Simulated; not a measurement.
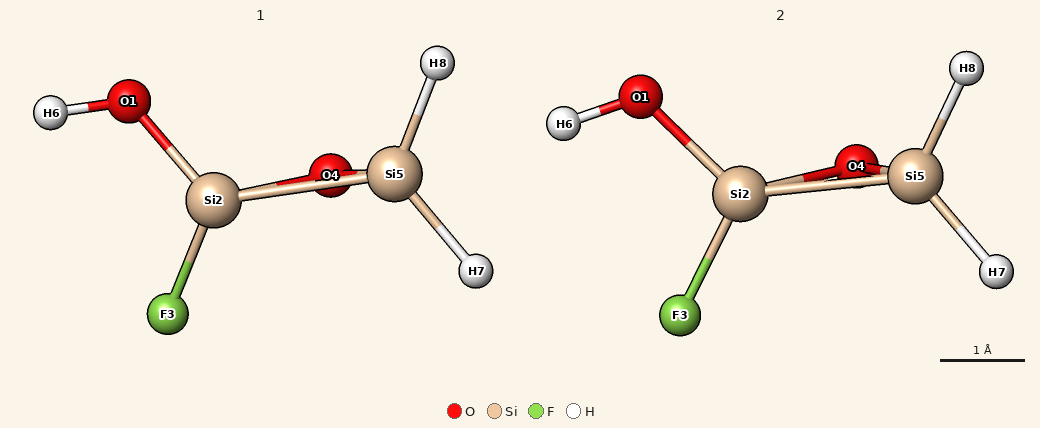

Two geometries of Si2H3O2F, drawn at one scale. One is the start of a relaxation, the other its converged end. Style: ball-and-stick. Shown at a tilt.

All numbers below come from an electronic-structure code, RKS PBE-D4/def2-SVPD. (no spin polarisation; force threshold 0.015 eV/Å; at most 40 steps)

> Which geometry has the lower energy?

Structure 2 is the relaxed one. The run was meant to prepare an end point of a later path (torsion) calculation, from a guessed geometry; whether the relaxed structure still is that end point isn't judged here. Over 10 accepted moves (11 points after the start) the energy falls by 21.4 kcal/mol. The largest force component goes from 5.5 to 0.0044 eV/Å. The line search rejected the trial step at point 10 of the run, counted from 0. The atom that moves furthest after the best rigid fit is O4 (0.29 Å). By element the largest moves are O 0.29 Å, H 0.16 Å, F 0.16 Å, Si 0.16 Å. Among the contacts that change: O4–Si5 1.588 → 1.782 Å, Si2–F3 1.569 → 1.648 Å, O1–Si2 1.584 → 1.664 Å, Si2–O4 1.626 → 1.696 Å. Bond angles that change, for instance: Si2–O4–Si5 89.5° → 79.0°, F3–Si2–O4 106.4° → 114.7°, O4–Si2–Si5 44.5° → 52.2°. Cost: 12 s on 2 threads of AMD EPYC 9B45 (Zen 5), on a shared host, peak memory 0.19 GiB.
